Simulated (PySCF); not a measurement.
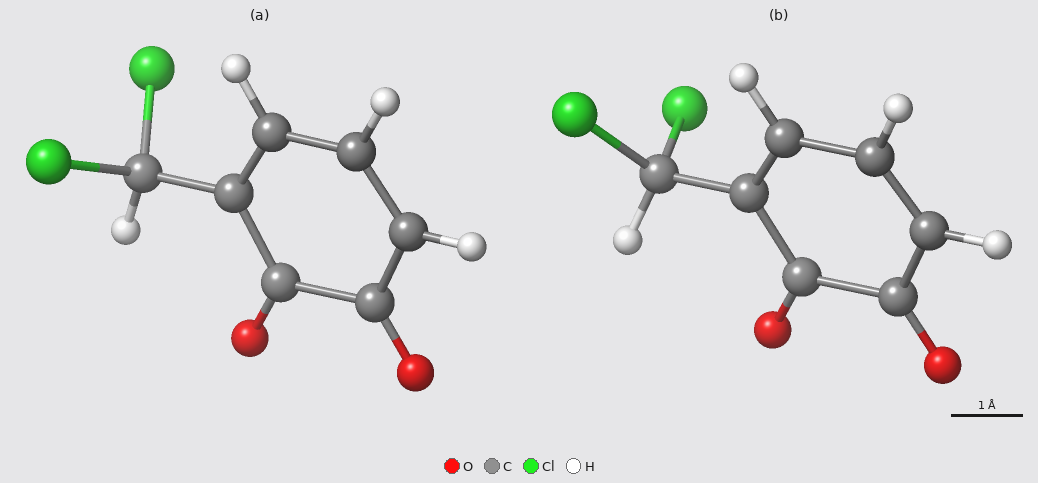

The structure of C$_{7}$H$_{4}$Cl$_{2}$O$_{2}$ before (left) and after (right) a relaxation, at one scale.

The picture is a ball-and-stick view, seen at a tilt.

The start comes from GFN2-xTB. Its atoms were then displaced at random by about 0.01 Å.

The calculation used PBE0-D3(BJ)/def2-SVP geometry optimisation, gas phase in PySCF. 

Q: Describe what moved and what it gained.

A: A Cl atom moves most after the best rigid fit: 0.78 Å. By element the largest moves are Cl 0.78 Å, H 0.48 Å, O 0.27 Å, C 0.20 Å. Some distances before and after: C–C 1.400 → 1.456 Å, C–H 1.053 → 1.092 Å, C–O 1.175 → 1.207 Å, C–Cl 1.762 → 1.789 Å. Bond angles that change, for instance: C–C–H 115.6° → 120.0°, C–C–H 120.6° → 117.4°, C–C–C 122.2° → 124.7°. Among other motions, torsion angles change about C–C by about 30°. After 16 geometry steps the energy has fallen by 0.218 eV.

Timing: the PBE0-D3(BJ)/def2-SVP geometry optimisation behind this (15 atoms in its input) took 5.7 min of wall time on one thread of Arm Neoverse V1, with a peak memory of 0.81 GiB. The host was shared with other jobs, which can slow a run.
